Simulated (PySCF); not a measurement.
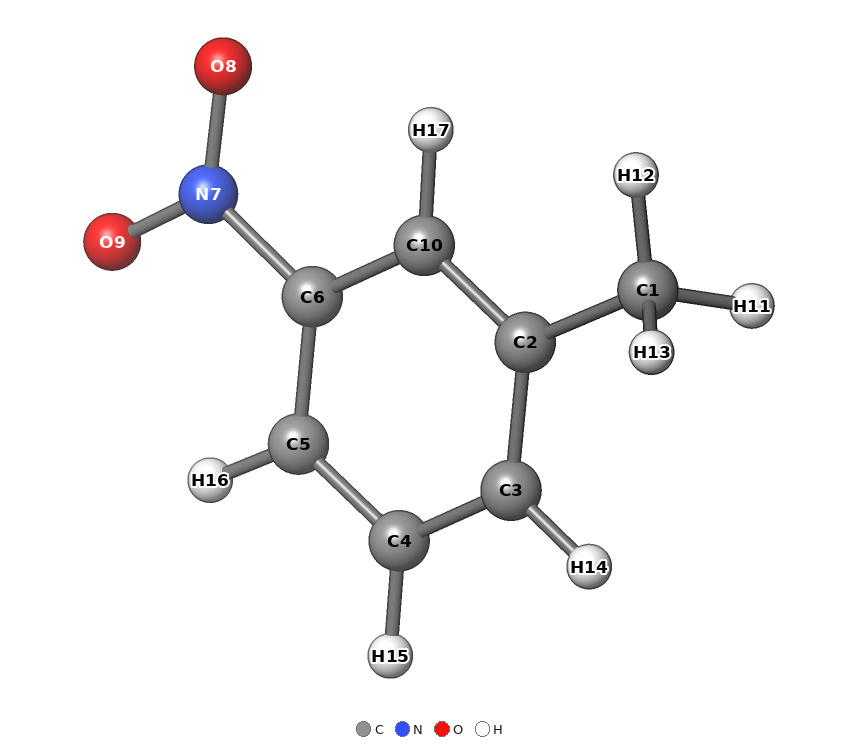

Computed geometry: GFN2-xTB optimisation. No frequency run is at hand to confirm it as a minimum. Electric field gradients from the ground-state density, PBE0/pcSseg-1 (PySCF 2.14.0), non-relativistic apart from any core potentials.

Give the largest field-gradient component, the quadrupole coupling constant and the asymmetry for 14N at N7 (Q = 20.44 mb), 17O at O8 (Q = −25.6 mb), 17O at O9 (Q = −25.6 mb).

```csv
atom,V_zz (a.u.),e²qQ/h (MHz),η
N7,−0.257,−1.23,0.63
O8,−2.336,14.05,0.57
O9,−2.340,14.07,0.57
```

The PBE0/pcSseg-1 NMR shielding run behind this (17 atoms in its input) took 40 s of wall time on one thread (processor not recorded).
